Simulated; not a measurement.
# K (Im-3m) as a conductor: channels at the Fermi level

Wanted: the ballistic conductance of K (Im-3m) along low-index directions, as a figure of merit for narrow wires.

Method: plane-wave DFT, PBE, PAW files; ballistic transport by layer matching (Landauer), zero bias.

### 1. Starting point

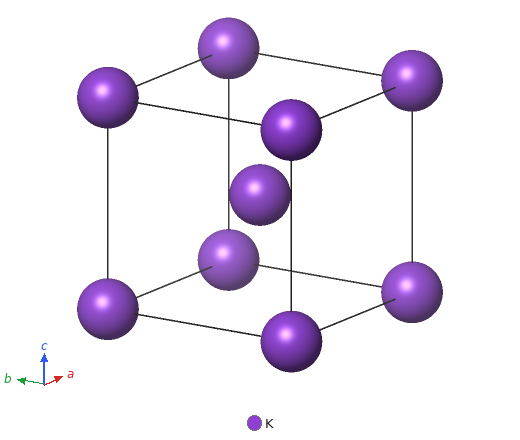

Start, viewed from a free direction; potassium purple. This picture shows the conventional cell, with its axes. Some periodic images of atoms are drawn too.

Structure file:

```cif
data_structure
_symmetry_space_group_name_H-M 'Im-3m'
_symmetry_Int_Tables_number 229
_cell_length_a 5.3280
_cell_length_b 5.3280
_cell_length_c 5.3280
_cell_angle_alpha 90.000
_cell_angle_beta 90.000
_cell_angle_gamma 90.000
_cell_volume 151.25
loop_
_atom_site_label
_atom_site_type_symbol
_atom_site_symmetry_multiplicity
_atom_site_Wyckoff_symbol
_atom_site_fract_x
_atom_site_fract_y
_atom_site_fract_z
_atom_site_occupancy
K1 K 2 a 0.00000 0.00000 0.00000 1
```

### 2. The bulk crystal

A single point of the primitive cell comes first: the pressure and the density of states show where the cell and the Fermi level stand, and the states by energy give velocity sums over the whole Fermi surface.

input.yaml

```yaml
crystal:
  lattice:
    - [-2.664, 2.664, 2.664]
    - [2.664, -2.664, 2.664]
    - [2.664, 2.664, -2.664]
  atoms:
    - { symbol: K, position: [0.0, 0.0, 0.0] }
hamiltonian:
  xc: pbe
scf:
  occupations: { method: fermi_dirac, width: 0.1 }
kpoints:
  mp_grid: { grid: [11, 11, 11] }
output:
  states_by_energy: { minimum_broadening: 0.025 }
  dos: { projected: false, e_range: [-8, 6], de: 0.05 }
  forces: true
  stress: true
```

Launch:

```console
dft run input.yaml --threads 4 --pin off --max-ram 14336MiB --backend cpu --events-out ev --progress --plain --runs-dir out
```

Numbers of over 12 decimals in the logs are rounded to 6 here.

Output:

```text
Engine: dft, aarch64-unknown-linux-gnu
Pseudopotentials: kind: paw
Pseudopotential: K, paw, valence charge 9, recommended cutoff 420 eV (normal), K.paw
Functional definition: PBE
  parameter kappa = 0.804
  parameter beta = 0.066725
  exchange = pbe_x(kappa = kappa, mu = beta*pi^2/3)
  correlation = pbe_c(beta = beta)
Crystal: 1 atoms, lattice volume = 75.625 Å³
Basis set: ecut = 420 eV, 1481 PW (Γ), exchange–correlation on 64×64×64 points (8 copies of the dense FFT grid, shifted against one another)
Bands: 9, of which v1, the nominal top of the filled ones, is band 5 counted from 1 (4 counted from 0)
Symmetry: 48 space group operations
Space group: Im-3m (ITA 229), of the structure as read, at distance tolerance 4.2e-5 Å
k-points: 56 of 1331
Non-local potential: K, projectors of the file, l = 0: 3, l = 1: 2, l = 2: 2
PAW form: soft (Blöchl's): semilocal exchange-correlation on the pseudo side does not see the compensation charge
PAW one-centre angular grid: K, 110 points (default); XC on 64 Gauss nodes
Initial density: superposition of atomic densities (neutral atoms: chi_scale 0, normalization atom), corrected by the library's trained network
Initial wavefunctions: pseudopotential atomic-orbital guess
Functional: x = pbe(κ = 0.804, μ = 0.219515), c = pbe(β = 0.066725)
SCF iter   1: F=—  HF=-1537.796888 eV  |F-HF|=—  |Δ(HF+E_count)|=         —  Δρ=3.24e-4  dr2=4.16e-5  ethr=1.77e-3  ⟨swp⟩=5.1  Hψ=3665  notcnv=0
preconditioner: auto → Kerker (q_TF=auto, 1.913 Å⁻¹)  [metal: Δε(μ)=0.091 eV  Ē_g=4.003 eV  σ=0.100 eV  W_gap=0.22  n_scr=12 (ndim 8)  ℏωp=4.3 eV  f_vac=0.000  D(μ)=0.74/eV (n_scr^D=0)]
SCF iter   2: F=—  HF=-1537.796720 eV  |F-HF|=—  |Δ(HF+E_count)|=   1.68e-4  Δρ=2.48e-4  dr2=4.66e-5  ethr=4.62e-7  ⟨swp⟩=2.3  Hψ=1242  notcnv=0
SCF iter   3: F=—  HF=-1537.796798 eV  |F-HF|=—  |Δ(HF+E_count)|=   7.79e-5  Δρ=9.25e-5  dr2=7.92e-6  ethr=4.62e-7  ⟨swp⟩=2.1  Hψ=717  notcnv=0
SCF iter   4: F=—  HF=-1537.796819 eV  |F-HF|=—  |Δ(HF+E_count)|=   2.10e-5  Δρ=4.11e-5  dr2=9.80e-7  ethr=8.80e-8  ⟨swp⟩=2.0  Hψ=729  notcnv=0
SCF iter   5: F=—  HF=-1537.796819 eV  |F-HF|=—  |Δ(HF+E_count)|=   2.05e-7  Δρ=1.35e-5  dr2=1.19e-7  ethr=1.09e-8  ⟨swp⟩=1.6  Hψ=537  notcnv=0
SCF iter   6: F=-1537.796819 eV  HF=-1537.796819 eV  |F-HF|=9.50e-10  |Δ(HF+E_count)|=   8.07e-9  Δρ=1.10e-6  dr2=1.24e-9  ethr=1.11e-9  ⟨swp⟩=4.3  Hψ=2026  notcnv=0
SCF 1 converged in 6 iterations: F = -1537.796819 eV  dr2 = 1.24e-9
  greatest PAW one-centre occupation: 0.988 electrons in one spin orbital (limit 2), on the K atom at site 0 (counted from 0), in its partial waves of l = 0
NSCF: frozen V_eff on 8 k-points
SCF converged after 6 iterations
Free energy (F): -1537.796819 eV
Harris-Foulkes:  -1537.796819 eV  (|F-HF|=9.50e-10)
Internal energy: -1537.771812 eV  (E = F + TS)
E sigma→0 (E₀):  -1537.784316 eV
Entropy (-TS):   -0.025007 eV (-25.007 meV/atom)
Fermi energy:    1.659315 eV
--- Per-component energies (eV) ---
  E_band       = -143.976023
  E_kinetic    = 252.163921
  E_local      = -760.714160  (includes V_loc(G=0)·N_el)
  E_nonlocal   = 12.914888
  E_hartree    = 271.775834
  E_xc         = -133.733750
  E_vxc        = -163.007151  (∫ρ·V_xc dr)
  E_paw        = -781.839823  (= ΣΔE_a)
  E_vpaw       = -28.885530  (= ΣTr[D̂ρ^β])
  E_aug_tail   = -0.000003  (compensation charges beyond the density's cutoff)
  E_ewald      = -398.338719
  E_smearing   = -0.025007  (= −TS)
  E_closure    = 0.000000  (closes the sum)
  Σ components = -1537.796819   (vs F -1537.796819, Δ=0.00e0)
--- Forces (eV/Å), atoms counted from 1 ---
  atom   1  K     -0.00000000     0.00000000    -0.00000000
  max |Σ_I F_I| component: 6.37e-32 eV/Å
--- Stress (GPa, compression-positive) ---
       -0.078230      -0.000000       0.000000
       -0.000000      -0.078230      -0.000000
        0.000000      -0.000000      -0.078230
  P = ⅓ Tr σ = -0.0782 GPa (-0.782 kbar)
--- Band table (eV; the first three rows and the last of 56) ---
  k-point 0: bands = ["-30.4964", "-13.9486", "-13.9486", "-13.9486", "-0.4680", "5.9048", "5.9048", "5.9048", "6.7852"]
  k-point 1: bands = ["-30.4961", "-13.9536", "-13.9503", "-13.9486", "-0.3676", "5.7478", "5.7748", "5.9827", "6.6160"]
  k-point 2: bands = ["-30.4954", "-13.9667", "-13.9547", "-13.9486", "-0.0714", "5.1592", "5.4823", "6.2135", "6.5542"]
  k-point 55: bands = ["-30.4901", "-13.9928", "-13.9921", "-13.9921", "3.2017", "3.3744", "5.0296", "5.0402", "5.0402"]
```

Wall time 14 s (4 threads of Arm Neoverse V2, shared host); peak memory 0.61 GiB; 55 s of CPU time.

Numbers from this step:

```
free energy             : -1537.7968 eV
energy at zero smearing : -1537.7843 eV
Fermi energy            : 1.659 eV
pressure                : -0.07823 GPa
```

The density of states has structure finer than the step of the table below, so its rows give means over 1 eV, whole bins alone (the curve runs from -8 to 2.8 eV). Peaks (eV: height): 0.4: 1.10, 1.4: 1.66.

Cut short of the highest computed levels, where the bands run out. The density of states by energy, zero at the Fermi level; means over each step:

```tsv
energy (eV)	density of states (states/eV a cell)
-3	0
-2	0.133
-1	0.494
0	0.832
1	1.20
2	1.36
```

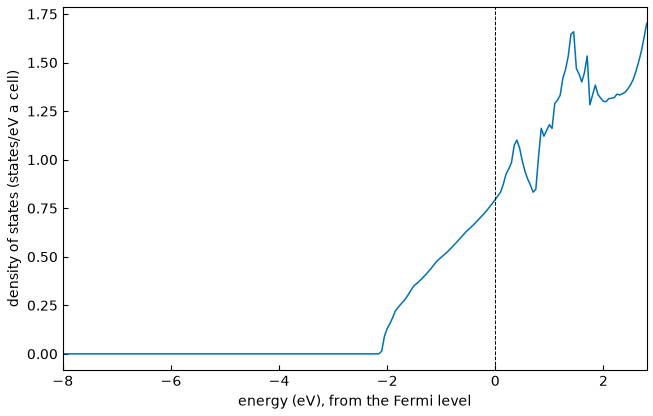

Density of states, plotted against energy.

The pressure of -0.078 GPa shows that this functional would shrink the cell, by an amount that the stiffness sets; the lattice is kept as given.

### 3. Current along the normal of (100)

System of this step: K. The structure is cubic, space group Im-3m (No. 229). Conventional cell: a = 5.328 Å, b = 5.328 Å, c = 5.328 Å, α = 90.00°, β = 90.00°, γ = 90.00°. Nearest to K lie 8 K at 4.61 Å. built on the (1 0 0) plane.

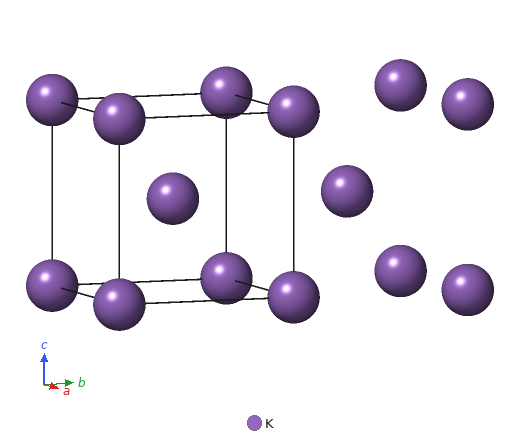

The cell of this step (potassium purple). 1×2×1 cells are drawn. Some periodic images of atoms are drawn too.

input.yaml

```yaml
crystal:
  lattice:
    - [5.328, 0.0, 0.0]
    - [0.0, 5.328, 0.0]
    - [0.0, 0.0, 5.328]
  atoms:
    - { symbol: K, position: [0.0, 0.0, 0.0] }
    - { symbol: K, position: [0.5, 0.5, 0.5] }
hamiltonian:
  xc: pbe
scf:
  occupations: { method: fermi_dirac, width: 0.1 }
kpoints:
  mp_grid: { grid: [8, 8, 8] }
output:
  transmission:
    leads: [[0, 0]]
    kmesh: [14, 14]
    e_range: [-0.27, 0.27]
    de: 0.036
```

Output:

```text
[...]
Crystal: 2 atoms, lattice volume = 151.249 Å³
Basis set: ecut = 420 eV, 2945 PW (Γ)
Bands: 13, of which v1, the nominal top of the filled ones, is band 9 counted from 1 (8 counted from 0)
Symmetry: 96 space group operations
[...]
k-points: 35 of 512
[...]
SCF iter   1: F=—  HF=-3075.593083 eV  |F-HF|=—  |Δ(HF+E_count)|=         —  Δρ=3.29e-4  dr2=1.01e-4  ethr=1.77e-3  ⟨swp⟩=5.9  Hψ=2866  notcnv=0
[...]
SCF iter   6: F=-3075.592768 eV  HF=-3075.592768 eV  |F-HF|=2.61e-8  |Δ(HF+E_count)|=   3.68e-8  Δρ=5.30e-6  dr2=3.78e-8  ethr=5.56e-10  ⟨swp⟩=3.0  Hψ=1443  notcnv=0
SCF 1 converged in 6 iterations: F = -3075.592768 eV  dr2 = 3.78e-8
[...]
transmission: 28 of 252 steps passed
transmission: 56 of 252 steps passed
[...]
transmission: 252 of 252 steps passed
SCF converged after 6 iterations
Free energy (F): -3075.592768 eV
[...]
Internal energy: -3075.540318 eV  (E = F + TS)
E sigma→0 (E₀):  -3075.566543 eV
Entropy (-TS):   -0.052450 eV (-26.225 meV/atom)
Fermi energy:    1.665548 eV
[...]
--- Band table (eV; the first three rows and the last of 35) ---
  k-point 0: bands = [... 5 lower, -13.9488, -13.9488, -13.9488, -0.4680, 3.3349, 3.3349, 5.0484, 5.0484]
  k-point 1: bands = [... 5 lower, -13.9518, -13.9504, -13.9504, -0.3730, 3.0858, 3.4098, 5.0339, 5.0339]
  k-point 2: bands = [... 5 lower, -13.9600, -13.9549, -13.9549, -0.0925, 2.4465, 3.6335, 5.0138, 5.0138]
  k-point 34: bands = [... 5 lower, -13.9785, -13.9785, -13.9785, 3.1081, 3.1081, 3.1081, 3.1081, 3.1081]
--- Transmission ---
  basis      : 241 plane waves across, 7 finite elements along
  points     : 36, standing for a mesh of 14 x 14
  filling    : by the input's occupations and mesh, since the crystals that have channels conduct as metals do. If one of these is a semiconductor, that mesh has misplaced its level
  energies   : 16 from -0.270000 to 0.270000 eV about the Fermi level, 0.036000 eV apart; the leads are filled to 0.000000 eV, and channels, transmission and decay are at 0.018000 eV
  crystal 0  : K2, at the sites [0, 0], period 5.3280 Å: whole cells are its period
    offset         : up to 0.0000 Å between an atom of the period and one for which it stands
    filled         : 9.8 meV over the level at which it is neutral
    channels       : 1.229592e0 a spin
    conductance    : 3.3356e14 S/m² at 300 K; may be off by some 0.0 % by where its bands' edges are placed, 8.8 % from the k-mesh, 0.3 % from the distance to neutral
    slowest decay  : 0.2211 /Å at (0.5000, 0.4286)
```

Run time: 1.9 min. Hardware: 4 threads; peak memory 0.8 GiB.

This step gave:

* free energy: -3075.5928 eV
* energy at zero smearing: -3075.5665 eV
* Fermi energy: 1.666 eV
* cell area: 28.39 Å²
* ballistic conductance of the lead: 3.34e14 S/m²
* estimated errors of the lead's conductance: 0, 8.8, 0.3 % (band edges, k-mesh, distance from neutral)
* lead conductance per cell: 1.222 G₀

Per spin. Open channels, zone mean, lead against energy, zero at the Fermi level:

```tsv
energy (eV)	open channels, zone mean, lead
-0.270	1.09
-0.234	1.09
-0.198	1.09
-0.162	1.13
-0.126	1.13
-0.090	1.15
-0.054	1.19
-0.018	1.23
0.018	1.23
0.054	1.23
0.090	1.23
0.126	1.27
0.162	1.33
0.198	1.33
0.234	1.41
0.270	1.41
```

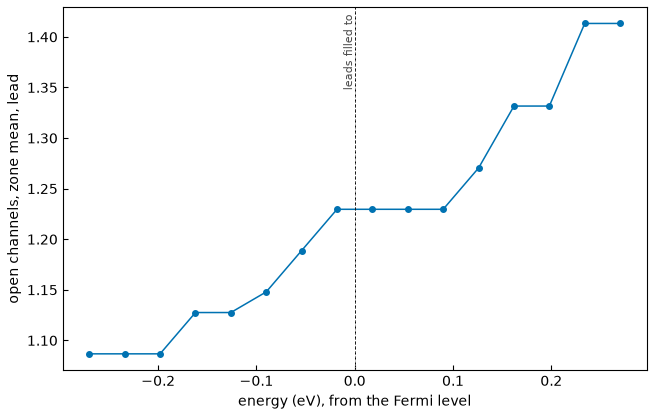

Open channels, zone mean, lead against energy.

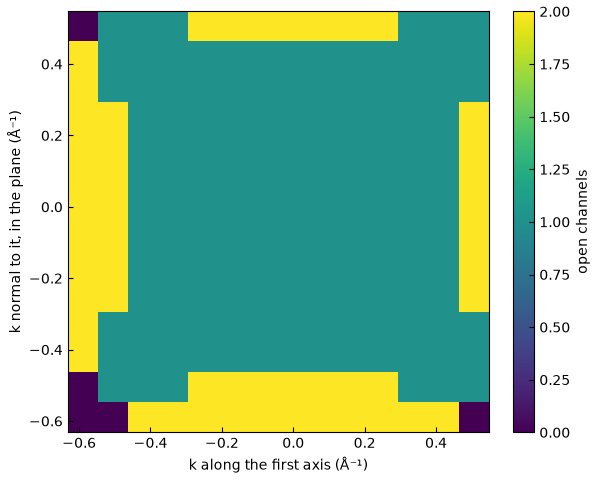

Open channels over k1 and k2. At -0.0180 eV from the Fermi level (the log's summary may quote the solved energy on the other side of it).

K parallel (0, 0); listed up to 1.5 Å⁻¹. Table of Im kz of the slowest decaying states by energy, zero at the Fermi level:

```tsv
energy (eV)	decay 1 (Å⁻¹)	decay 2 (Å⁻¹)	decay 3 (Å⁻¹)	decay 4 (Å⁻¹)
-0.270	0.698	0.740	1.03	1.07
-0.234	0.694	0.734	1.02	1.07
-0.198	0.690	0.727	1.02	1.06
-0.162	0.686	0.720	1.02	1.06
-0.126	0.683	0.713	1.01	1.06
-0.090	0.679	0.706	1.01	1.05
-0.054	0.675	0.699	1.00	1.05
-0.018	0.671	0.692	1.000	1.04
0.018	0.667	0.684	0.996	1.04
0.054	0.663	0.677	0.991	1.04
0.090	0.659	0.669	0.987	1.03
0.126	0.655	0.662	0.983	1.03
0.162	0.651	0.654	0.979	1.03
0.198	0.646	0.647	0.974	1.02
0.234	0.639	0.642	0.970	1.02
0.270	0.631	0.638	0.966	1.02
```

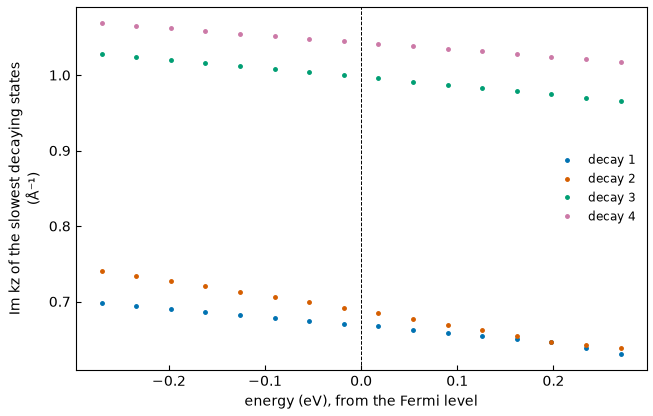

Im kz of the slowest decaying states, plotted against energy.

The program's largest error estimate for it is 8.8 %, from the k-mesh.

By hand: G/A = G0 N/A = 7.748×10⁻⁵ S × 1.222 / 28.39×10⁻²⁰ m² = 0.334×10¹⁵ S/m², with N the thermal mean of the channels per spin.

### 4. Current along the normal of (110)

The cell is set up so that its first two vectors span the (110) plane. A perfect crystal passes every channel, so the count of right-moving states at the Fermi level is the result.

This run holds the same structure in another cell (a 5.328 → 4.614 Å, b 5.328 → 4.614 Å, c 5.328 → 7.535 Å, γ 90.0 → 109.5°).

input.yaml

```yaml
crystal:
  lattice:
    - [4.6141833514, 0.0, 0.0]
    - [-1.5380611171, 4.3502937832, 0.0]
    - [0.0, 0.0, 7.5349298603]
  atoms:
    - { symbol: K, position: [0.0, 0.0, 0.0] }
    - { symbol: K, position: [0.5, 0.5, 0.5] }
hamiltonian:
  xc: pbe
scf:
  occupations: { method: fermi_dirac, width: 0.1 }
kpoints:
  mp_grid: { grid: [9, 9, 6] }
output:
  transmission:
    leads: [[0, 0]]
    kmesh: [18, 18]
    e_range: [-0.27, 0.27]
    de: 0.036
```

Output:

```text
[...]
Crystal: 2 atoms, lattice volume = 151.249 Å³
Basis set: ecut = 420 eV, 2965 PW (Γ)
Bands: 13, of which v1, the nominal top of the filled ones, is band 9 counted from 1 (8 counted from 0)
Symmetry: 16 space group operations
[...]
k-points: 100 of 486
[...]
SCF iter   1: F=—  HF=-3075.594023 eV  |F-HF|=—  |Δ(HF+E_count)|=         —  Δρ=3.26e-4  dr2=9.44e-5  ethr=1.77e-3  ⟨swp⟩=6.1  Hψ=8292  notcnv=0
[...]
SCF iter   6: F=-3075.593572 eV  HF=-3075.593572 eV  |F-HF|=8.49e-9  |Δ(HF+E_count)|=   7.13e-8  Δρ=3.38e-6  dr2=1.35e-8  ethr=5.56e-10  ⟨swp⟩=3.6  Hψ=4640  notcnv=0
SCF 1 converged in 6 iterations: F = -3075.593572 eV  dr2 = 1.35e-8
[...]
transmission: 100 of 910 steps passed
transmission: 190 of 910 steps passed
[...]
transmission: 910 of 910 steps passed
SCF converged after 6 iterations
Free energy (F): -3075.593572 eV
[...]
Internal energy: -3075.542645 eV  (E = F + TS)
E sigma→0 (E₀):  -3075.568109 eV
Entropy (-TS):   -0.050927 eV (-25.463 meV/atom)
Fermi energy:    1.655144 eV
[...]
--- Band table (eV; the first three rows and the last of 100) ---
  k-point 0: bands = [... 5 lower, -13.9488, -13.9488, -13.9487, -0.4680, 2.0952, 2.3217, 4.8018, 5.9047]
  k-point 1: bands = [... 5 lower, -13.9502, -13.9488, -13.9487, -0.3836, 1.4631, 2.9984, 4.8547, 5.7766]
  k-point 2: bands = [... 5 lower, -13.9540, -13.9488, -13.9487, -0.1338, 0.8117, 3.7861, 5.0090, 5.2809]
  k-point 99: bands = [... 5 lower, -13.9807, -13.9712, -13.9712, 2.2886, 2.2886, 3.1873, 3.1873, 4.8670]
--- Transmission ---
  basis      : 173 plane waves across, 10 finite elements along
  points     : 91, standing for a mesh of 18 x 18
[...]
crystal 0  : K2, at the sites [0, 0], period 7.5349 Å: whole cells are its period
[...]
filled         : 1.9 meV under the level at which it is neutral
    channels       : 8.672840e-1 a spin
[...]
slowest decay  : 0.0799 /Å at (-0.4444, 0.4444)
```

The job ended after 2.4 min (4 threads; peak memory 0.63 GiB; 8.7 min of CPU time).

Numbers from this step:

```
free energy                                : -3075.5936 eV
energy at zero smearing                    : -3075.5681 eV
Fermi energy                               : 1.655 eV
cell area                                  : 20.07 Å²
ballistic conductance of the lead          : 3.30e14 S/m²
estimated errors of the lead's conductance : 0, 5.1, 0.1 % (band edges, k-mesh, distance from neutral)
lead conductance per cell                  : 0.8547 G₀
```

Per spin. Open channels, zone mean, lead against energy, zero at the Fermi level:

```tsv
energy (eV)	open channels, zone mean, lead
-0.270	0.719
-0.234	0.744
-0.198	0.769
-0.162	0.781
-0.126	0.806
-0.090	0.818
-0.054	0.818
-0.018	0.855
0.018	0.867
0.054	0.873
0.090	0.873
0.126	0.898
0.162	0.935
0.198	0.948
0.234	0.960
0.270	0.972
```

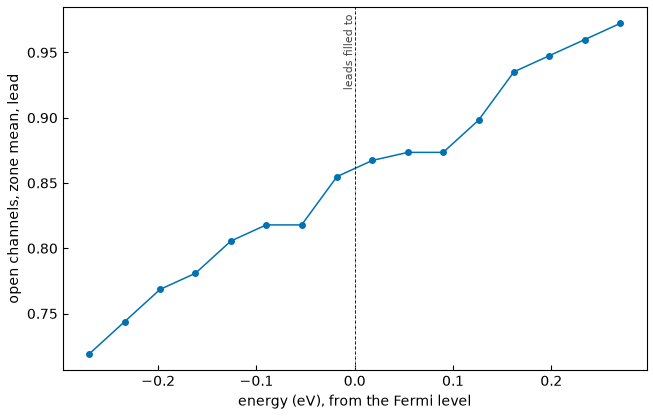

Open channels, zone mean, lead, plotted against energy.

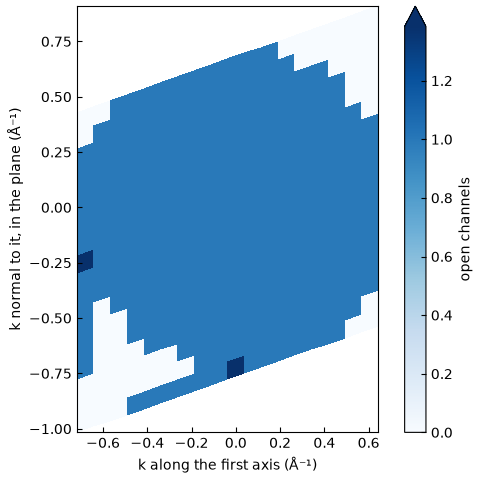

Open channels over k1 and k2. At -0.0180 eV from the Fermi level (the log's summary may quote the solved energy on the other side of it).

K parallel (0, 0); listed up to 1.5 Å⁻¹. Im kz of the slowest decaying states against energy, zero at the Fermi level:

```tsv
energy (eV)	decay 1 (Å⁻¹)	decay 2 (Å⁻¹)	decay 3 (Å⁻¹)	decay 4 (Å⁻¹)
-0.270	0.862	1.02	1.06	1.18
-0.234	0.859	1.02	1.06	1.17
-0.198	0.855	1.01	1.06	1.17
-0.162	0.852	1.01	1.05	1.16
-0.126	0.848	1.00	1.05	1.16
-0.090	0.845	0.997	1.05	1.16
-0.054	0.841	0.992	1.04	1.15
-0.018	0.838	0.987	1.04	1.15
0.018	0.834	0.981	1.04	1.15
0.054	0.831	0.976	1.03	1.14
0.090	0.827	0.971	1.03	1.14
0.126	0.823	0.966	1.02	1.13
0.162	0.820	0.960	1.02	1.13
0.198	0.816	0.955	1.02	1.13
0.234	0.812	0.949	1.01	1.12
0.270	0.809	0.944	1.01	1.12
```

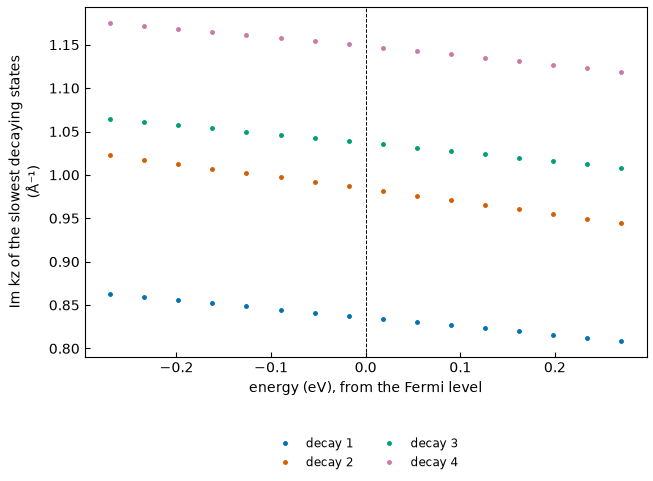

Im kz of the slowest decaying states, plotted against energy.

The ballistic conductance of the lead is 3.3e14 S/m², 1.1 % under the 3.3e14 S/m² of the last finished run, within the error estimates, leads' steps apart, of 8.8 and 5.1 %.

[end of part 1 of 2]

[Logs are printed without paths, hosts, clocks, repeated set-up lines and the standing remarks that a program may print on its own settings, such as how far it seeks lower states.]

[Hosts, paths, dates, database ids (printed as entryN), source tags and the programs' standing remarks are cut or masked in the printed files.]
